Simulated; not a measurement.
## PbS (model cell, started as NiAs type): phonons and vibrational spectra

Wanted: phonon frequencies of PbS (model cell, started as NiAs type) and what follows from them.

Method: DFT PBEsol, scalar-relativistic, plane waves, PAW.

The structure was built from a prototype and need not be the compound's stable phase.

## Step 1: The structure

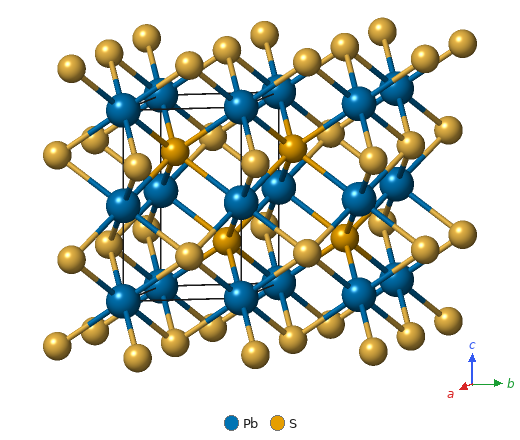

The starting structure, seen slightly off an axis (lead blue, sulfur orange). 1×2×1 cells are drawn. Some periodic images of atoms are drawn too.

## Step 2: Bringing the structure to rest

The cell and atoms are relaxed, since residual forces and stress would shift the frequencies.

The input, input.yaml:

```yaml
crystal:
  lattice:
    - [4.15652, 0.0, 0.0]
    - [-2.07826, 3.59965, 0.0]
    - [0.0, 0.0, 6.65042]
  atoms:
    - { symbol: Pb, position: [0.0, 0.0, 0.0] }
    - { symbol: Pb, position: [0.0, 0.0, 0.5] }
    - { symbol: S, position: [0.333333, 0.666667, 0.25] }
    - { symbol: S, position: [0.666667, 0.333333, 0.75] }
kpoints:
  mp_grid: { grid: [12, 12, 6] }
hamiltonian:
  xc: pbesol
scf:
  occupations: { method: gaussian, width: 0.1 }
output:
  forces: true
  stress: true
  eigenvalues: true
relax:
  adjacent_minimum: "off"
  f_tol: 0.005
  max_steps: 80
  cell: { stress_tol: 0.05 }
```

Launch:

```console
$ dft run input.yaml --threads 4 --pin off --max-ram 7168MiB --backend cpu --events-out ev --progress --plain --runs-dir out
```

Numbers of over 12 decimals in the logs are rounded to 6 here.

What it wrote:

```text
Warning: the atoms were moved onto the symmetric positions of the space group found under crystal.symmetry.tolerance 1.0e-5 (fractional; no operation is sought that the atoms, as they stand in a round, miss by more than twice it, and no atom is moved by as much as it), and the run uses the moved positions. Before a round's move an operation carried an atom to 4.16e-6 Å from where it should land, the largest such dist [...]
Engine: dft, x86_64-unknown-linux-gnu
Pseudopotentials: kind: paw
Pseudopotential: Pb, paw, valence charge 14, recommended cutoff 420 eV (normal), Pb.paw
Pseudopotential: S, paw, valence charge 6, recommended cutoff 420 eV (normal), S.paw
Functional definition: PBEsol
  exchange = pbesol_x
  correlation = pbesol_c
Crystal: 4 atoms, lattice volume = 99.504 Å³
Basis set: ecut = 420 eV, 1913 PW (Γ), exchange–correlation on 60×60×90 points (8 copies of the dense FFT grid, shifted against one another)
Bands: 24, of which v1, the nominal top of the filled ones, is band 20 counted from 1 (19 counted from 0)
Symmetry: 24 space group operations
Space group: P63/mmc (ITA 194), of the structure as read, at distance tolerance 4.6e-5 Å
k-points: 76 of 864
Non-local potential: Pb, projectors of the file, l = 0: 2, l = 1: 2, l = 2: 2, l = 3: 2
Non-local potential: S, projectors of the file, l = 0: 2, l = 1: 2, l = 2: 2
PAW form: soft (Blöchl's): semilocal exchange-correlation on the pseudo side does not see the compensation charge
PAW frozen core: Pb, regenerated for the run's functional, and the local potential with it (the file was generated under x = pbe(κ = 0.804, μ = 0.219515), c = pbe(β = 0.066725))
PAW frozen core: S, regenerated for the run's functional, and the local potential with it (the file was generated under x = pbe(κ = 0.804, μ = 0.219515), c = pbe(β = 0.066725))
PAW one-centre angular grid: Pb, 590 points (default); XC on 64 Gauss nodes
PAW one-centre angular grid: S, 110 points (default); XC on 64 Gauss nodes
Initial density: superposition of atomic densities (neutral atoms: chi_scale 0, normalization atom), corrected by the library's trained network
Initial wavefunctions: pseudopotential atomic-orbital guess
Functional: x = pbesol(κ = 0.804, μ = 0.123457), c = pbesol(β = 0.046)
SCF iter   1: F=—  HF=-25281.410235 eV  |F-HF|=—  |Δ(HF+E_count)|=         —  Δρ=4.56e-3  dr2=3.70e-2  ethr=1.77e-3  ⟨swp⟩=6.7  Hψ=8935  notcnv=0
preconditioner: auto → Kerker (q_TF=auto, 2.344 Å⁻¹)  [metal: Δε(μ)=0.022 eV  Ē_g=13.998 eV  σ=0.100 eV  W_gap=0.12  n_scr=22 (ndim 8)  ℏωp=23.5 eV  f_vac=0.005  D(μ)=0.38/eV (n_scr^D=0)]
SCF iter   2: F=—  HF=-25281.400383 eV  |F-HF|=—  |Δ(HF+E_count)|=   9.85e-3  Δρ=2.11e-3  dr2=7.04e-3  ethr=9.25e-5  ⟨swp⟩=1.1  Hψ=2480  notcnv=0
SCF iter   3: F=—  HF=-25281.398589 eV  |F-HF|=—  |Δ(HF+E_count)|=   1.79e-3  Δρ=3.92e-4  dr2=1.57e-4  ethr=1.76e-5  ⟨swp⟩=2.1  Hψ=2361  notcnv=0
SCF iter   4: F=—  HF=-25281.398597 eV  |F-HF|=—  |Δ(HF+E_count)|=   7.93e-6  Δρ=1.48e-4  dr2=2.45e-5  ethr=3.93e-7  ⟨swp⟩=2.3  Hψ=2476  notcnv=0
SCF iter   5: F=—  HF=-25281.398581 eV  |F-HF|=—  |Δ(HF+E_count)|=   1.65e-5  Δρ=3.48e-5  dr2=1.83e-6  ethr=6.13e-8  ⟨swp⟩=2.4  Hψ=2433  notcnv=0
SCF iter   6: F=—  HF=-25281.398582 eV  |F-HF|=—  |Δ(HF+E_count)|=   1.25e-6  Δρ=1.21e-5  dr2=2.45e-7  ethr=4.57e-9  ⟨swp⟩=2.2  Hψ=2510  notcnv=0
SCF iter   7: F=-25281.398582 eV  HF=-25281.398582 eV  |F-HF|=3.23e-9  |Δ(HF+E_count)|=   1.45e-7  Δρ=2.75e-6  dr2=6.42e-9  ethr=2.50e-10  ⟨swp⟩=6.0  Hψ=8826  notcnv=0
SCF 1 converged in 7 iterations: F = -25281.398582 eV  dr2 = 6.42e-9
  greatest PAW one-centre occupation: 0.982 electrons in one spin orbital (limit 2), on the Pb atom at site 1 (counted from 0), in its partial waves of l = 2
relax step   1: F+E_penalty+E_count = -25281.39858210 eV  Δ(F+E_penalty+E_count) = +0.000e0 eV  max|allowed force component| = 1.018e-16 eV/Å  Δτ_max = 0.0000 Å  P = +3.871 GPa  Ω = 99.504 Å³  (7 SCF iters, dr2 threshold 1.00e-7 eV, accepted)
Crystal: 4 atoms, lattice volume = 105.543 Å³
Basis set: ecut = 420 eV, 2033 PW (Γ), exchange–correlation on 60×60×90 points (8 copies of the dense FFT grid, shifted against one another)
Initial density: handed on by an earlier stage of this run
Initial wavefunctions: those handed on with the density
iter 1 solved again at ethr=6.39e-6 eV; its pass at ethr=3.10e-3 eV (dr2=2.56e-3 eV) is discarded
SCF iter   1: F=—  HF=-25281.543709 eV  |F-HF|=—  |Δ(HF+E_count)|=         —  Δρ=1.41e-3  dr2=2.61e-3  ethr=6.39e-6  ⟨swp⟩=1.9  Hψ=12945  notcnv=0
preconditioner: auto → Resta (q_TF=auto, 2.321 Å⁻¹)  ε∞=3.7  [insulator: Δε(μ)=0.143 eV  Ē_g=13.827 eV  σ=0.100 eV  W_gap=0.56  n_scr=22 (ndim 8)  ℏωp=22.9 eV  f_vac=0.012  D(μ)=0.14/eV (n_scr^D=0)  ε∞_Penn≈3.7]
SCF iter   2: F=—  HF=-25281.543602 eV  |F-HF|=—  |Δ(HF+E_count)|=   1.06e-4  Δρ=8.24e-4  dr2=1.07e-3  ethr=6.39e-6  ⟨swp⟩=1.0  Hψ=1824  notcnv=0
SCF iter   3: F=—  HF=-25281.543611 eV  |F-HF|=—  |Δ(HF+E_count)|=   8.82e-6  Δρ=1.77e-4  dr2=6.06e-5  ethr=2.67e-6  ⟨swp⟩=2.3  Hψ=2336  notcnv=0
SCF iter   4: F=—  HF=-25281.543593 eV  |F-HF|=—  |Δ(HF+E_count)|=   1.78e-5  Δρ=6.74e-5  dr2=5.05e-6  ethr=1.52e-7  ⟨swp⟩=2.0  Hψ=2409  notcnv=0
SCF iter   5: F=-25281.543601 eV  HF=-25281.543600 eV  |F-HF|=3.66e-7  |Δ(HF+E_count)|=   6.76e-6  Δρ=1.31e-5  dr2=2.09e-7  ethr=1.00e-9  ⟨swp⟩=4.1  Hψ=8551  notcnv=0
SCF 2 converged in 5 iterations: F = -25281.543601 eV  dr2 = 2.09e-7
  greatest PAW one-centre occupation: 0.981 electrons in one spin orbital (limit 2), on the Pb atom at site 0 (counted from 0), in its partial waves of l = 2
relax step   2: F+E_penalty+E_count = -25281.54360052 eV  Δ(F+E_penalty+E_count) = -1.450e-1 eV  max|allowed force component| = 2.220e-16 eV/Å  Δτ_max = 0.0000 Å  P = -0.208 GPa  Ω = 105.543 Å³  energy of the carried Pulay correction = -5.398e-4 eV  (5 SCF iters, dr2 threshold 4.00e-7 eV, accepted)
Crystal: 4 atoms, lattice volume = 104.584 Å³
Basis set: ecut = 420 eV, 2029 PW (Γ), exchange–correlation on 60×60×90 points (8 copies of the dense FFT grid, shifted against one another)
iter 1 solved again at ethr=6.95e-6 eV; its pass at ethr=3.10e-3 eV (dr2=2.78e-3 eV) is discarded
SCF iter   1: F=—  HF=-25281.593109 eV  |F-HF|=—  |Δ(HF+E_count)|=         —  Δρ=1.42e-3  dr2=2.99e-3  ethr=6.95e-6  ⟨swp⟩=2.3  Hψ=12903  notcnv=0
preconditioner: auto → Kerker (q_TF=auto, 2.324 Å⁻¹)  [metal: Δε(μ)=0.062 eV  Ē_g=13.842 eV  σ=0.100 eV  W_gap=0.34  n_scr=22 (ndim 8)  ℏωp=23.0 eV  f_vac=0.001  D(μ)=0.11/eV (n_scr^D=0)]
SCF iter   2: F=—  HF=-25281.592916 eV  |F-HF|=—  |Δ(HF+E_count)|=   1.93e-4  Δρ=9.35e-4  dr2=1.56e-3  ethr=6.95e-6  ⟨swp⟩=1.0  Hψ=1824  notcnv=0
SCF iter   3: F=—  HF=-25281.592779 eV  |F-HF|=—  |Δ(HF+E_count)|=   1.37e-4  Δρ=2.20e-4  dr2=1.06e-4  ethr=3.89e-6  ⟨swp⟩=2.0  Hψ=2487  notcnv=0
SCF iter   4: F=—  HF=-25281.592763 eV  |F-HF|=—  |Δ(HF+E_count)|=   1.62e-5  Δρ=4.54e-5  dr2=1.96e-6  ethr=2.64e-7  ⟨swp⟩=2.0  Hψ=2562  notcnv=0
SCF iter   5: F=-25281.592764 eV  HF=-25281.592764 eV  |F-HF|=1.56e-7  |Δ(HF+E_count)|=   1.07e-6  Δρ=1.11e-5  dr2=1.40e-7  ethr=1.00e-9  ⟨swp⟩=6.7  Hψ=8774  notcnv=0
SCF 3 converged in 5 iterations: F = -25281.592764 eV  dr2 = 1.40e-7
relax step   3: F+E_penalty+E_count = -25281.59276443 eV  Δ(F+E_penalty+E_count) = -4.916e-2 eV  max|allowed force component| = 1.619e-16 eV/Å  Δτ_max = 0.0000 Å  P = -0.153 GPa  Ω = 104.584 Å³  energy of the carried Pulay correction = -4.546e-4 eV  (5 SCF iters, dr2 threshold 4.00e-7 eV, accepted)
[...]
relax step   4: F+E_penalty+E_count = -25281.59362251 eV  Δ(F+E_penalty+E_count) = -8.581e-4 eV  max|allowed force component| = 3.007e-16 eV/Å  Δτ_max = 0.0000 Å  P = -0.013 GPa  Ω = 104.192 Å³  energy of the carried Pulay correction = -4.200e-4 eV  (4 SCF iters, dr2 threshold 1.86e-7 eV, accepted)
Basis set: ecut = 420 eV, 2005 PW (Γ), exchange–correlation on 60×60×100 points (8 copies of the dense FFT grid, shifted against one another)
Initial wavefunctions: pseudopotential atomic-orbital guess (no wavefunctions were taken with the density)
iter 1 solved again at ethr=1.46e-7 eV; its pass at ethr=3.10e-3 eV (dr2=5.85e-5 eV) is discarded
SCF iter   1: F=—  HF=-25281.594343 eV  |F-HF|=—  |Δ(HF+E_count)|=         —  Δρ=7.41e-5  dr2=7.62e-7  ethr=1.46e-7  ⟨swp⟩=3.4  Hψ=14151  notcnv=0
SCF iter   2: F=—  HF=-25281.594280 eV  |F-HF|=—  |Δ(HF+E_count)|=   6.29e-5  Δρ=3.90e-5  dr2=2.06e-7  ethr=1.90e-9  ⟨swp⟩=2.6  Hψ=3325  notcnv=0
SCF iter   3: F=—  HF=-25281.594281 eV  |F-HF|=—  |Δ(HF+E_count)|=   1.20e-6  Δρ=3.14e-6  dr2=4.84e-9  ethr=5.14e-10  ⟨swp⟩=2.1  Hψ=3182  notcnv=0
SCF iter   4: F=—  HF=-25281.594281 eV  |F-HF|=—  |Δ(HF+E_count)|=   4.54e-9  Δρ=5.32e-7  dr2=5.87e-10  ethr=1.21e-11  ⟨swp⟩=2.4  Hψ=3347  notcnv=0
SCF iter   5: F=—  HF=-25281.594281 eV  |F-HF|=—  |Δ(HF+E_count)|=  2.51e-10  Δρ=1.50e-7  dr2=4.37e-11  ethr=1.47e-12  ⟨swp⟩=2.0  Hψ=2469  notcnv=0
SCF iter   6: F=-25281.594281 eV  HF=-25281.594281 eV  |F-HF|=7.28e-12  |Δ(HF+E_count)|=  7.28e-12  Δρ=4.41e-8  dr2=2.77e-12  ethr=1.00e-12  ⟨swp⟩=4.9  Hψ=6727  notcnv=0
SCF 5 converged in 6 iterations: F = -25281.594281 eV  dr2 = 2.77e-12
  greatest PAW one-centre occupation: 0.982 electrons in one spin orbital (limit 2), on the Pb atom at site 0 (counted from 0), in its partial waves of l = 2
relax step   5: F+E_penalty+E_count = -25281.59428091 eV  Δ(F+E_penalty+E_count) = -6.584e-4 eV  max|allowed force component| = 3.007e-16 eV/Å  Δτ_max = 0.0000 Å  P = -0.007 GPa  Ω = 104.192 Å³  stress off target by 1.14e-2 GPa  SCF on the basis re-selected at this cell (its energy is not comparable with the rows above)  (6 SCF iters)
basis re-selected at this cell: Δ(F+E_penalty+E_count) = -6.584e-4 eV, ΔP = +0.006 GPa vs the last step (what re-selecting the basis moved, of the pressure what is left beyond the Pulay correction that the steps carried, after the strain that the cell walked since its last selection, with what the two solves' SCF thresholds leave and, on support functions, any second-order correction that the steps lacked; it is no measure of the basis error at this ecutwfc). The dense FFT grid was sized anew with the basis: this SCF ran on 30×30×50 points, the steps before it on 30×30×45, so part of this shift can come from that change (see relax.cell in the input reference). [rest of the remark cut]
SCF converged after 6 iterations
Free energy (F): -25281.594281 eV
Harris-Foulkes:  -25281.594281 eV  (|F-HF|=7.28e-12)
Internal energy: -25281.593692 eV  (E = F + TS)
E sigma→0 (E₀):  -25281.593986 eV
Entropy (-TS):   -0.000589 eV (-0.147 meV/atom)
Fermi energy:    8.578226 eV
--- Per-component energies (eV) ---
  E_band       = -115.581997
  E_kinetic    = 786.791568
  E_local      = -2477.494244  (includes V_loc(G=0)·N_el)
  E_nonlocal   = 761.609363
  E_hartree    = 963.304098
  E_xc         = -631.202520
  E_vxc        = -440.989509  (∫ρ·V_xc dr)
  E_paw        = -21674.660349  (= ΣΔE_a)
  E_vpaw       = -672.107501  (= ΣTr[D̂ρ^β])
  E_aug_tail   = 0.000096  (compensation charges beyond the density's cutoff)
  E_ewald      = -3010.189836
  E_core_change = 0.248132  (= ΣΔE_core)
  E_smearing   = -0.000589  (= −TS)
  E_closure    = 0.000000  (closes the sum)
  Σ components = -25281.594281   (vs F -25281.594281, Δ=0.00e0)
--- Forces (eV/Å), atoms counted from 1 ---
  atom   1  Pb    -0.00000000    -0.00000000    -0.00000000
  atom   2  Pb    -0.00000000     0.00000000     0.00000000
  atom   3  S     -0.00000000    -0.00000000    -0.00000000
  atom   4  S     -0.00000000     0.00000000     0.00000000
  max |Σ_I F_I| component: 1.30e-16 eV/Å
--- Stress (GPa, compression-positive) ---
       -0.011361      -0.000000       0.000000
        0.000000      -0.011361       0.000000
        0.000000       0.000000       0.000500
  P = ⅓ Tr σ = -0.0074 GPa (-0.074 kbar)
--- Band table (eV; the first three rows and the last of 76) ---
  k-point 0: bands = [... 16 lower, 6.3465, 6.8075, 6.8075, 8.5990, 8.8638, 11.6749, 11.6749, 12.1515]
  k-point 1: bands = [... 16 lower, 6.3782, 6.7779, 6.7779, 8.0836, 9.4319, 11.6737, 11.6737, 12.0681]
  k-point 2: bands = [... 16 lower, 6.4644, 6.6958, 6.6958, 7.4858, 10.1897, 11.6889, 11.6889, 11.8985]
  k-point 75: bands = [... 16 lower, 6.2277, 6.2277, 6.3123, 6.3123, 8.8993, 8.8993, 12.1812, 12.1812]
--- Relaxed structure (4 steps of the walk, 4 accepted, 1 SCFs on fresh bases) ---
  F+E_penalty+E_count = -25281.59428091 eV   max|allowed force component| = 3.007e-16 eV/Å   (the final SCF, on the basis selected at the relaxed cell)
  cell:  # Å, volume = 104.1921 Å³
    - [4.068340, 0, 0.0]
    - [-2.034170, 3.523286, 0.0]
    - [0.0, 0.0, 7.268920]
  atoms:
    - { symbol: Pb, position: [0, 0, 0] }
    - { symbol: Pb, position: [0, 0, 0.5] }
    - { symbol: S, position: [0.333333, 0.666667, 0.25] }
    - { symbol: S, position: [0.666667, 0.333333, 0.750000] }
```

Wall time 7.9 s (4 threads of Intel Xeon 6975P-C (Granite Rapids), shared host); peak memory 0.55 GiB; 29 s of CPU time.

Step by step:

```csv
step,energy less that of the first step (eV),largest force component (eV/Å),pressure (GPa),volume (Å³)
1,0.0000,0.0000,3.87,99.50
2,-0.1450,0.0000,-0.21,105.54
3,-0.1942,0.0000,-0.15,104.58
4,-0.1950,0.0000,-0.01,104.19
5*,-0.1957,0.0000,-0.01,104.19
```

Relaxation steps marked * repeat the geometry before them on a plane-wave basis chosen anew for their cell, so energy and pressure can jump there.

Forces are held to the 24 operations that the run works with; a distortion that breaks them can't arise in this run.

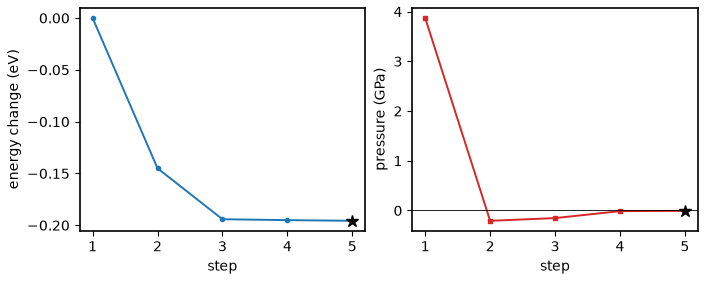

Energy and pressure along the relaxation. Stars mark steps on a basis chosen anew.

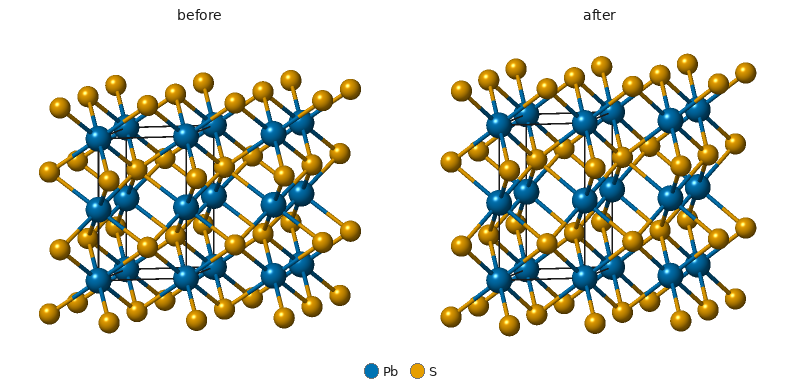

The structure before and after the relaxation, drawn at the same scale.

| conventional cell, symmetrised | before | after | change |
| --- | --- | --- | --- |
| a (Å) | 4.157 | 4.068 | -2.1 % |
| b (Å) | 4.157 | 4.068 | -2.1 % |
| c (Å) | 6.650 | 7.269 | +9.3 % |
| volume (Å³/atom) | 24.88 | 26.05 | +4.7 % |

Final coordinates:

```xyz
4
Lattice="4.0683 0.0000 0.0000 -2.0342 3.5233 0.0000 0.0000 0.0000 7.2689" Properties=species:S:1:pos:R:3 pbc="T T T"
Pb    0.0000    0.0000    0.0000
Pb    0.0000    0.0000    3.6345
S     0.0000    2.3489    1.8172
S     2.0342    1.1744    5.4517
```

Numbers from this step:

| Quantity | Value |
| --- | --- |
| pressure | -0.007407 GPa |
| volume per atom | 26.05 Å³ |
| gap on the k-mesh | 0 eV |

In this step the volume went from 24.88 to 26.05 Å³/atom.

## Step 3: Tight relaxation

Phonons need a cell at rest on their own settings, so the relaxation is repeated with tight tolerances on forces and stress on the k mesh and occupations of the first response run.

The input, input.yaml:

```yaml
crystal:
  lattice:
    - [4.0683400408, 0.0, 0.0]
    - [-2.0341700204, 3.5232858266, 0.0]
    - [0.0, 0.0, 7.2689196984]
  atoms:
    - { symbol: Pb, position: [0.0, 0.0, 0.0] }
    - { symbol: Pb, position: [0.0, 0.0, 0.5] }
    - { symbol: S, position: [0.3333333333, 0.6666666667, 0.25] }
    - { symbol: S, position: [0.6666666667, 0.3333333333, 0.75] }
kpoints:
  mp_grid: { grid: [12, 12, 6] }
hamiltonian:
  xc: pbesol
scf:
  occupations: { method: methfessel_paxton, width: 0.15 }
output:
  forces: true
  stress: true
  eigenvalues: true
relax:
  adjacent_minimum: "off"
  f_tol: 0.001
  max_steps: 60
  cell: { stress_tol: 0.01 }
```

What it wrote:

```text
[...]
Crystal: 4 atoms, lattice volume = 104.192 Å³
Basis set: ecut = 420 eV, 2005 PW (Γ), exchange–correlation on 60×60×100 points (8 copies of the dense FFT grid, shifted against one another)
Bands: 24, of which v1, the nominal top of the filled ones, is band 20 counted from 1 (19 counted from 0)
Symmetry: 24 space group operations
[...]
k-points: 76 of 864
[...]
--- Relaxed structure (1 steps of the walk, 1 accepted, 1 SCFs on fresh bases) ---
[...]
cell:  # Å, volume = 104.1921 Å³
    - [4.068340, 0.0, 0.0]
    - [-2.034170, 3.523286, 0.0]
    - [0.0, 0.0, 7.2689196984]
  atoms:
    - { symbol: Pb, position: [0.0, 0.0, 0.0] }
    - { symbol: Pb, position: [0.0, 0.0, 0.5] }
    - { symbol: S, position: [0.333333, 0.666667, 0.25] }
    - { symbol: S, position: [0.666667, 0.333333, 0.75] }
[key lines of the parts left out:]
SCF converged after 6 iterations
Free energy (F): -25281.593942 eV
Fermi energy:    8.570367 eV
P = ⅓ Tr σ = -0.0027 GPa (-0.027 kbar)
```

The job ended after 3.6 s (4 threads; peak memory 0.54 GiB; 13 s of CPU time).

Little changed from the start: no atom moved by 0.005 Å and no cell edge by 0.1 %.

Numbers from this step:

```yaml
pressure: -0.002749 GPa
```

The forces vanish by symmetry and the pressure is -0.003 GPa, within the tolerances set. The cell now holds 26.05 Å³/atom.

(Part 1 of 2 ends here.)

[Logs are printed without paths, hosts, clocks, repeated set-up lines and the standing remarks that a program may print on its own settings, such as how far it seeks lower states.]

[Hosts, paths, dates, database ids (printed as entryN), source tags and the programs' standing remarks are cut or masked in the printed files.]
